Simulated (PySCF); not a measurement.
C5H8S (SMILES S=C1CCCC1)

```
atom    x (Å)    y (Å)    z (Å)
   S   0.3808   2.6570   1.1538
   C   0.1696   1.1845   0.5154
   C  -1.1515   0.5206   0.2922
   C  -0.8376  -0.6862  -0.5928
   C   0.5847  -1.0716  -0.1801
   C   1.2660   0.2772   0.0558
   H  -1.5391   0.1965   1.2630
   H  -1.8839   1.2059  -0.1345
   H  -1.5467  -1.5004  -0.4552
   H  -0.8532  -0.3895  -1.6430
   H   0.5611  -1.6419   0.7502
   H   1.0909  -1.6689  -0.9363
   H   1.6690   0.6761  -0.8804
   H   2.0891   0.2403   0.7697
```

Geometry: GFN2-xTB.

Level of theory: PySCF, PBE0/def2-SVPD, SCF density, gas phase.

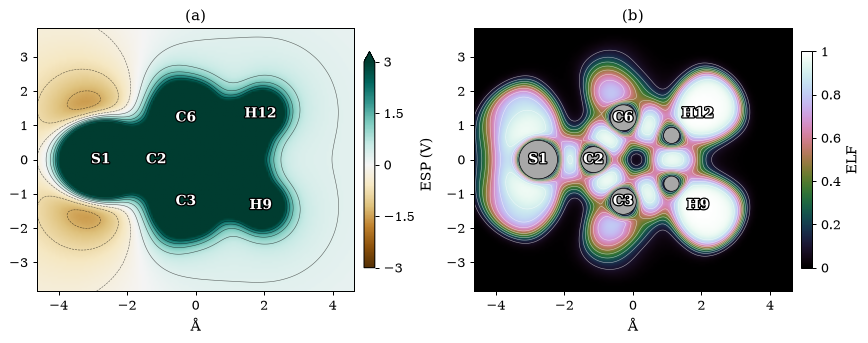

Figure 1. (a) molecular electrostatic potential; (b) ELF on the plane of atoms S1, C2 and C3. Grey discs cover the atomic cores in the ELF map.

**Interpret the plot.**

The plane passes through S, C and H nuclei.
C–C (1.50 Å): the ELF peaks at about 0.95 between the atoms: localised, covalent bonding.
C–S (1.62 Å): the ELF peaks at about 0.90 between the atoms: a covalent bond.
The ELF also peaks beside S1, away from the bonds: lone-pair regions.
In this plane, outside the dense part of the molecule, the potential is most negative (−1.5 V) near S1.

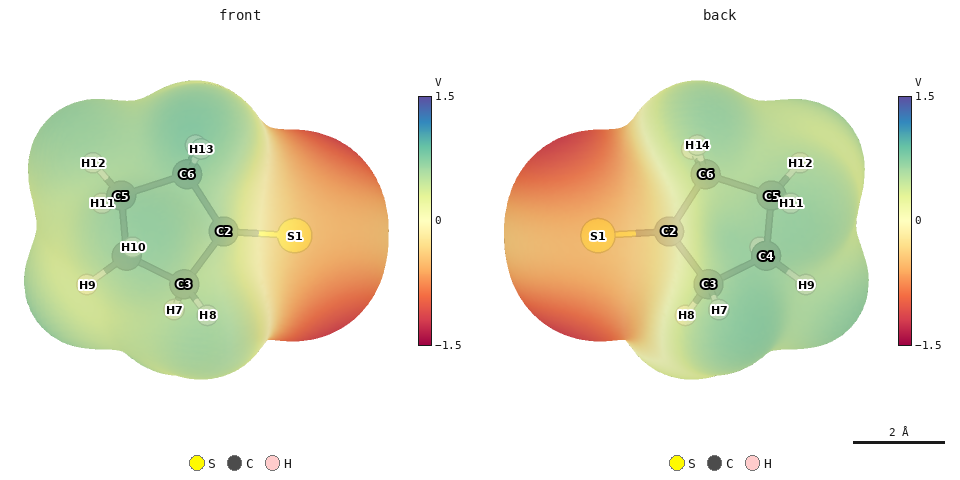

Figure 2. The electrostatic potential painted on the density surface at 0.001 e/bohr³, seen from the front and from behind; red is negative and blue positive.

**Which sites attract a positive test charge, and which a negative one?**

A positive charge is drawn to the negative regions and a negative charge to the positive ones. The most negative region (about −1.1 V) lies over S1, the most positive (about +0.8 V) over H7 and H13.

**What dipole moment does the calculation give?**

Its dipole moment is 3.31 D.

The TDDFT PBE0/def2-SVPD run behind this (14 atoms in its input) took 23 s on one thread of Arm Neoverse V2, with a peak memory of 0.87 GiB. The host was shared with other jobs, which can slow a run.
